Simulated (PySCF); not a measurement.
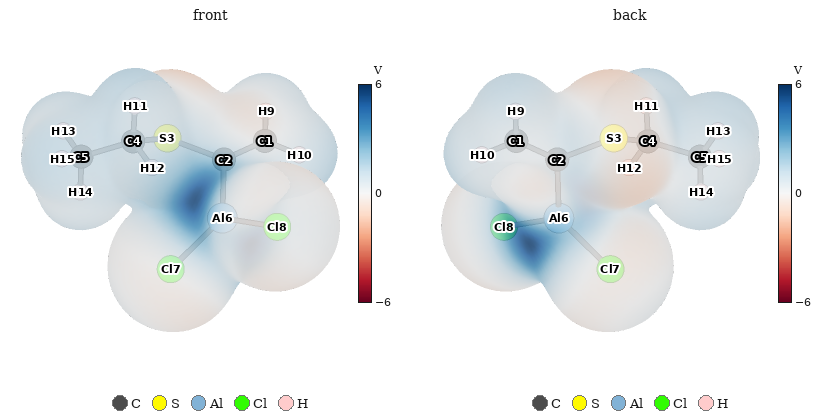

Figure. C4H7AlCl2S (SMILES C=[C](SCC)[Al]([Cl])[Cl]). The electrostatic potential painted on the density surface at 0.004 e/bohr³, seen from the front and from behind; the colour scale runs from red (negative) to blue (positive).

Geometry: GFN2-xTB.

Computed with CAM-B3LYP/def2-SVPD, SCF density, gas phase in PySCF.

The calculation's input:

```
{"job": {"kind": "uv", "xc": "CAM-B3LYP", "basis": "def2-SVPD", "nstates": 8, "ntriplets": 3}, "charge": 0, "multiplicity": 1}
C      1.769437     1.897524     1.253138
C      1.065221     1.010241     0.548200
S     -0.693428     1.185167     0.396289
C     -1.165854    -0.577527     0.442475
C     -2.329124    -0.868462    -0.482410
Al     1.920434    -0.375408    -0.602324
Cl     1.141313    -0.800146    -2.429719
Cl     3.661864    -1.187675     0.054073
H      1.311624     2.709354     1.798757
H      2.843748     1.810233     1.315728
H     -1.407800    -0.825686     1.476370
H     -0.267030    -1.148779     0.145236
H     -3.200183    -0.290629    -0.182535
H     -2.073018    -0.604136    -1.505400
H     -2.581619    -1.926082    -0.444067
```

Launched as:

```sh
OMP_NUM_THREADS=1 python probes_run.py task.json out
```

> Which sites attract a positive test charge, and which a negative one?

A positive charge is drawn to the negative regions and a negative charge to the positive ones. The most negative region (about −1.0 V) lies over S3, the most positive (about +5.2 V) over Al6.

The TDDFT CAM-B3LYP/def2-SVPD run behind this (15 atoms in its input) took 2.4 min (wall time) on one thread of Arm Neoverse N1, with a peak memory of 1.1 GiB. The host was shared with other jobs.
